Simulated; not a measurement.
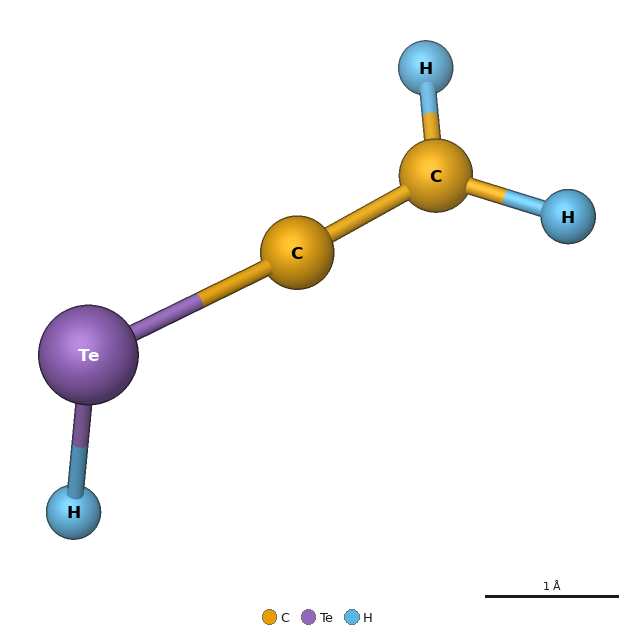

Source: calculation with the program.

The species has charge +1 and is a spin singlet.

What is the molecular formula?

C₂H₃Te⁺, 6 atoms: 2 carbon, 3 hydrogen and 1 tellurium.

Count the bonded pairs by element.

2 C–H, 1 C–C, 1 Te–H, 1 C–Te. Sticks follow a distance rule.

Time and hardware: the PBE0-D4/def2-TZVP run behind this (6 atoms in its input) took 14 s of wall time on 2 threads of Intel Xeon Platinum 8488C. The host was shared, so the time is rough. The program was a development build.
